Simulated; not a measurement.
Molecular dynamics of CaH20Cl2O10 (part 4 of 4)

CaH20Cl2O10 (disordered cell, 33 atoms in the cell); DFT PBE-D3(BJ), scalar-relativistic, plane waves, PAW, no spin polarisation; cutoff 420 eV, 1×1×1 k-mesh, Fermi–Dirac smearing of 0.02 eV. It belongs to a series of runs on one base structure; here: dynamics from the start.

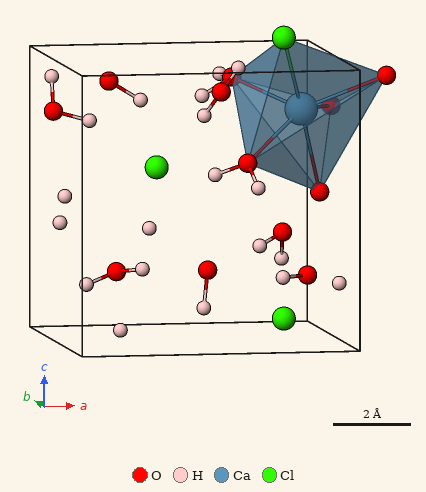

**Figure 1.** The geometry at step 77 of the log (polyhedral view of the cell of the calculation, seen slightly off an axis; polyhedra are completed across the faces of the cell).

**Summary**

```csv
quantity,value
outcome,finished
mean temperature over the second half,252 K
trajectory,"300 steps, 150 fs"
ensemble,nvt_langevin
temperature in the input,250.0 K
time step,0.5 fs
electrons treated,104
potential energy (free energy of the electrons) (last step),−9980.5064 eV
Fermi energy (last step),0.388 eV
largest force (length of the vector) (last step),2.895 eV/Å
hardware,"1 thread of AMD EPYC (Zen 3), 16 GiB of memory available, shared host"
wall time,7.3 min
peak memory,0.58 GiB
```

**Remarks**

The input asks for low accuracy. The k-point mesh may be coarse for a cell of this size, so the results may not be converged. So short a trajectory is not equilibrated. The logged temperature at the start can lie below the typed one, since it is counted over all degrees of freedom.
